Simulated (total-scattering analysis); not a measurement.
# Liquid Cu: neighbours and angles

800 atoms of liquid Cu at 1550 K were simulated by classical molecular dynamics, EAM Cu potential (Mishin et al., Phys. Rev. B 63, 224106 (2001)). The density is 7.73 g/cm³. All curves are averages over 8.0 ps. How it was made: 800 atoms placed at random at 7.99 g/cm³, melted at 1830 K for 8 ps, cooled at 100 K/ps.

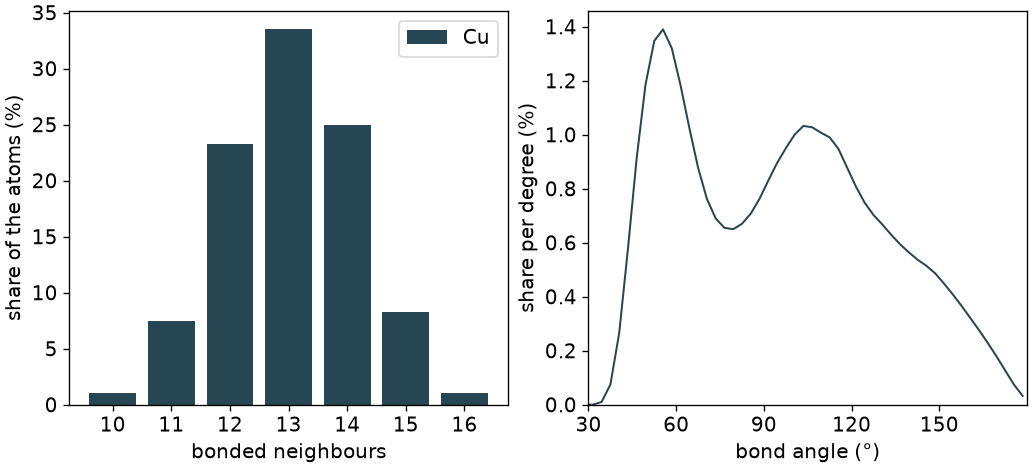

Two atoms count as bonded up to 3.54 Å for Cu–Cu, the first minimum of their pair function. 34 % of the Cu atoms have 13 neighbours (13.03 on average). The angles between two bonds at an atom cluster around 55° and 105°. An angle near 60° belongs to three atoms that are all neighbours of one another, as in dense packings.

Cost of the run (LAMMPS, dynamics of 32235 steps in all, Cu, 800 atoms): 41 s of wall time on 1 thread of Intel Xeon Platinum 8488C (Sapphire Rapids), shared host.
